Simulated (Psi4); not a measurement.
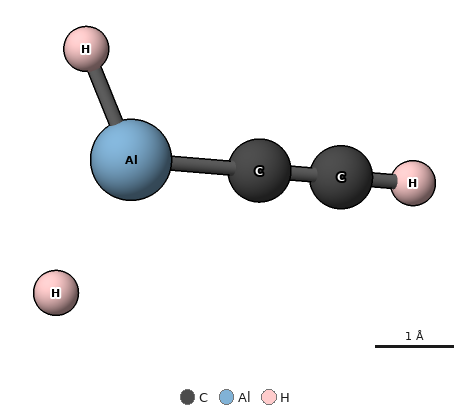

Fig. 1: The structure as given in the input (ball-and-stick view, seen at a tilt). Sticks mark near contacts. Bond lengths as drawn: Al–C 1.91 Å, Al–H 1.58 Å, C–C 1.21 Å and C–H 1.07 Å.

## Single-point calculation of C2H3Al (part 1 of 2)

- system: C2H3Al
- method: CAM-B3LYP/def2-SVP, UKS (Psi4 1.11)

### The input (job.inp)
```
memory 1600 MB

molecule geom {
  C     -0.754338    -1.837948    -0.725917
  C     -0.227638    -0.764548    -0.534017
  Al     0.603262     0.923852    -0.232817
  H     -1.218538    -2.783448    -0.895217
  H      1.395162     1.604352    -1.418317
  H      0.436600     1.792000     1.621000
  units angstrom
  symmetry c1
}

set {
  basis     def2-SVP
  reference uks
  guess_mix true
}

set reference uhf
set stability_analysis follow
set max_attempts 5
energy("scf")
set reference uks
set stability_analysis none
set guess read
set guess_mix false

E = energy("cam-b3lyp")
print_variables()
```

Machine: 1 thread of Intel Xeon @ 2.50GHz (Skylake/Cascade Lake), 176 GiB of memory available, shared host.

Launched with:
```bash
psi4 -i job.inp -o job.out -n 1
```

### Output
```
Psi4 1.11 release

   => Loading Basis Set <=

    Name: DEF2-SVP
    Role: ORBITAL
    Keyword: BASIS

         ---------------------------------------------------------
                                   SCF
                              UHF Reference
                        1 Threads,   1525 MiB Core
         ---------------------------------------------------------

  ==> Geometry <==

    Molecular point group: c1
    Full point group: C1

    Geometry (in Angstrom), charge = 0, multiplicity = 1:

       Center              X                  Y                   Z               Mass
    ------------   -----------------  -----------------  -----------------  -----------------
         C           -0.848981942312    -1.732674372782    -0.316715696773    12.000000000000
         C           -0.322281942312    -0.659274372782    -0.124815696773    12.000000000000
         AL           0.508618057688     1.029125627218     0.176384303227    26.981538530000
         H           -1.313181942312    -2.678174372782    -0.486015696773     1.007825032230
         H            1.300518057688     1.709625627218    -1.009115696773     1.007825032230
         H            0.341956057688     1.897273627218     2.030201303227     1.007825032230

  Running in c1 symmetry.

  Rotational constants: A =      3.25574  B =      0.15825  C =      0.15091 [cm^-1]
  Rotational constants: A =  97604.73955  B =   4744.16071  C =   4524.25587 [MHz]
  Nuclear repulsion =   68.185560618252282

  Charge       = 0
  Multiplicity = 1
  Electrons    = 28
  Nalpha       = 14
  Nbeta        = 14

  ==> Algorithm <==

  SCF Algorithm Type is DF.
  DIIS enabled.
  MOM disabled.
  Fractional occupation disabled.
  Guess Type is SAD.
  Energy threshold   = 1.00e-06
  Density threshold  = 1.00e-06
  Integral threshold = 1.00e-12

  ==> Primary Basis <==

  Basis Set: DEF2-SVP
    Blend: DEF2-SVP
    Number of shells: 29
    Number of basis functions: 61
    Number of Cartesian functions: 64
    Spherical Harmonics?: true
    Max angular momentum: 2

   => Loading Basis Set <=

    Name: (DEF2-SVP AUX)
    Role: JKFIT
    Keyword: DF_BASIS_SCF

  ==> Integral Setup <==

  DFHelper Memory: AOs need 0.011 GiB; user supplied 1.118 GiB.
  SCF_SUBTYPE=INCORE selected. In-core MEM_DF algorithm will be used.
  Using in-core AOs.

  ==> MemDFJK: Density-Fitted J/K Matrices <==

    J tasked:                   Yes
    K tasked:                   Yes
    wK tasked:                   No
    Memory [MiB]:              1144
    Algorithm:                 Core
    Schwarz Cutoff:           1E-12
    Mask sparsity (%):       2.5262
    Fitting Condition:        1E-10

   => Auxiliary Basis Set <=

  Basis Set: (DEF2-SVP AUX)
    Blend: DEF2-UNIVERSAL-JKFIT
    Number of shells: 106
    Number of basis functions: 332
    Number of Cartesian functions: 393
    Spherical Harmonics?: true
    Max angular momentum: 4

  Minimum eigenvalue in the overlap matrix is 8.2608355079E-04.
  Reciprocal condition number of the overlap matrix is 1.9538870402E-04.
    Using symmetric orthogonalization.

  ==> Pre-Iterations <==

  SCF Guess: Superposition of Atomic Densities via on-the-fly atomic UHF (no occupation information).

   -------------------------
    Irrep   Nso     Nmo
   -------------------------
     A         61      61
   -------------------------
    Total      61      61
   -------------------------

  ==> Iterations <==

                           Total Energy        Delta E     RMS |[F,P]|

   @DF-UHF iter SAD:  -317.92852183431273   -3.17929e+02   0.00000e+00
  Mixing beta HOMO/LUMO orbitals (14,15)
   @DF-UHF iter   1:  -319.11377981356247   -1.18526e+00   4.51112e-03 DIIS/ADIIS
   @DF-UHF iter   2:  -318.83530466580515    2.78475e-01   7.00357e-03 DIIS/ADIIS
   @DF-UHF iter   3:  -319.08315168142093   -2.47847e-01   4.73032e-03 DIIS/ADIIS
   @DF-UHF iter   4:  -319.14558913576229   -6.24375e-02   1.22206e-03 DIIS/ADIIS
   @DF-UHF iter   5:  -319.15966566234516   -1.40765e-02   4.32464e-04 DIIS/ADIIS
   @DF-UHF iter   6:  -319.16195049583558   -2.28483e-03   2.31049e-04 DIIS/ADIIS
   @DF-UHF iter   7:  -319.16256250927768   -6.12013e-04   1.70588e-04 DIIS/ADIIS
   @DF-UHF iter   8:  -319.16286118426422   -2.98675e-04   1.17129e-04 DIIS/ADIIS
   @DF-UHF iter   9:  -319.16316836734859   -3.07183e-04   7.21532e-05 DIIS
   @DF-UHF iter  10:  -319.16333632492712   -1.67958e-04   3.14895e-05 DIIS
   @DF-UHF iter  11:  -319.16336797302597   -3.16481e-05   1.05328e-05 DIIS
   @DF-UHF iter  12:  -319.16337025721850   -2.28419e-06   2.79311e-06 DIIS
   @DF-UHF iter  13:  -319.16337036722189   -1.10003e-07   9.43778e-07 DIIS
  Energy and wave function converged.

    Wavefunction stable under totally symmetric rotations.
    Lowest totally symmetric eigenvalue: 0.014972
    Lowest UHF->UHF stability eigenvalues:
       A 0.014972

    Stability analysis over.

  ==> Post-Iterations <==

   @Spin Contamination Metric:   7.580769790E-09
   @S^2 Expected:                0.000000000E+00
   @S^2 Observed:                7.580769790E-09
   @S   Expected:                0.000000000E+00
   @S   Observed:                0.000000000E+00

    Orbital Energies [Eh]
    ---------------------

    Alpha Occupied:

       1A    -58.500627     2A    -11.255707     3A    -11.221225
       4A     -4.929422     5A     -3.249141     6A     -3.245749
       7A     -3.244744     8A     -1.012175     9A     -0.739364
      10A     -0.614400    11A     -0.485708    12A     -0.419681
      13A     -0.412245    14A     -0.381383

    Alpha Virtual:

      15A      0.030754    16A      0.111156    17A      0.137908
      18A      0.151467    19A      0.197093    20A      0.199712
      21A      0.216487    22A      0.286939    23A      0.414747
      24A      0.436829    25A      0.466354    26A      0.474130
      27A      0.580355    28A      0.636596    29A      0.643545
      30A      0.667887    31A      0.688712    32A      0.727140
      33A      0.736774    34A      0.798953    35A      0.834764
      36A      0.900036    37A      0.903466    38A      0.939774
      39A      1.048460    40A      1.147889    41A      1.281883
      42A      1.500937    43A      1.575092    44A      1.586138
      45A      1.741352    46A      1.777267    47A      1.792111
      48A      1.810391    49A      1.825909    50A      1.844564
      51A      2.000380    52A      2.118894    53A      2.133774
      54A      2.236122    55A      2.239435    56A      2.327337
      57A      2.390754    58A      3.031867    59A      3.043127
      60A      3.057295    61A      4.023589

    Beta Occupied:

       1A    -58.500627     2A    -11.255706     3A    -11.221225
       4A     -4.929422     5A     -3.249141     6A     -3.245749
       7A     -3.244743     8A     -1.012175     9A     -0.739363
      10A     -0.614401    11A     -0.485708    12A     -0.419681
      13A     -0.412245    14A     -0.381383

    Beta Virtual:

      15A      0.030754    16A      0.111156    17A      0.137908
      18A      0.151467    19A      0.197093    20A      0.199712
      21A      0.216487    22A      0.286938    23A      0.414747
      24A      0.436829    25A      0.466354    26A      0.474130
      27A      0.580355    28A      0.636595    29A      0.643545
      30A      0.667887    31A      0.688712    32A      0.727141
      33A      0.736775    34A      0.798953    35A      0.834765
      36A      0.900036    37A      0.903465    38A      0.939773
      39A      1.048460    40A      1.147888    41A      1.281883
      42A      1.500937    43A      1.575092    44A      1.586138
      45A      1.741351    46A      1.777266    47A      1.792111
      48A      1.810391    49A      1.825910    50A      1.844564
      51A      2.000379    52A      2.118894    53A      2.133774
      54A      2.236122    55A      2.239434    56A      2.327337
      57A      2.390754    58A      3.031867    59A      3.043128
      60A      3.057295    61A      4.023590

    Final Occupation by Irrep:
              A
    DOCC [    14 ]
    SOCC [     0 ]
    NA   [    14 ]
    NB   [    14 ]

  @DF-UHF Final Energy:  -319.16337036722189

   => Energetics <=

    Nuclear Repulsion Energy =             68.1855606182522820
    One-Electron Energy =                -575.2746924267019040
    Two-Electron Energy =                 187.9257614412277348
    Total Energy =                       -319.1633703672218871

  UHF NO Occupations:
  HONO-2 :   12  A 2.0000000
  HONO-1 :   13  A 2.0000000
  HONO-0 :   14  A 2.0000000
  LUNO+0 :   15  A 0.0000000
  LUNO+1 :   16  A 0.0000000
  LUNO+2 :   17  A 0.0000000
  LUNO+3 :   18  A 0.0000000

Computation Completed

Properties will be evaluated at   0.000000,   0.000000,   0.000000 [a0]

Properties computed using the SCF density matrix

 Multipole Moments:

 ------------------------------------------------------------------------------------
     Multipole            Electronic (a.u.)      Nuclear  (a.u.)        Total (a.u.)
 ------------------------------------------------------------------------------------

 L = 1.  Multiply by 2.5417464519 to convert [e a0] to [Debye]
 Dipole X            :          0.0675062           -0.1630009           -0.0954948
 Dipole Y            :         -0.3595365           -0.0837799           -0.4433164
 Dipole Z            :         -0.7665459            0.3380295           -0.4285165
 Magnitude           :                                                    0.6239191

 ------------------------------------------------------------------------------------

	total time  =          3 seconds =       0.05 minutes

   => Loading Basis Set <=

    Name: DEF2-SVP
    Role: ORBITAL
    Keyword: BASIS

         ---------------------------------------------------------
                                   SCF
                              UKS Reference
                        1 Threads,   1525 MiB Core
         ---------------------------------------------------------

  ==> Geometry <==

    Molecular point group: c1
    Full point group: C1

    Geometry (in Angstrom), charge = 0, multiplicity = 1:

       Center              X                  Y                   Z               Mass
    ------------   -----------------  -----------------  -----------------  -----------------
         C           -0.848981942312    -1.732674372782    -0.316715696773    12.000000000000
         C           -0.322281942312    -0.659274372782    -0.124815696773    12.000000000000
         AL           0.508618057688     1.029125627218     0.176384303227    26.981538530000
         H           -1.313181942312    -2.678174372782    -0.486015696773     1.007825032230
         H            1.300518057688     1.709625627218    -1.009115696773     1.007825032230
         H            0.341956057688     1.897273627218     2.030201303227     1.007825032230

  Running in c1 symmetry.
```

The Psi4 run behind this (6 atoms in its input) took 11 s on one thread of Intel Xeon Platinum 8259CL (Skylake/Cascade Lake). The machine was shared with other jobs.
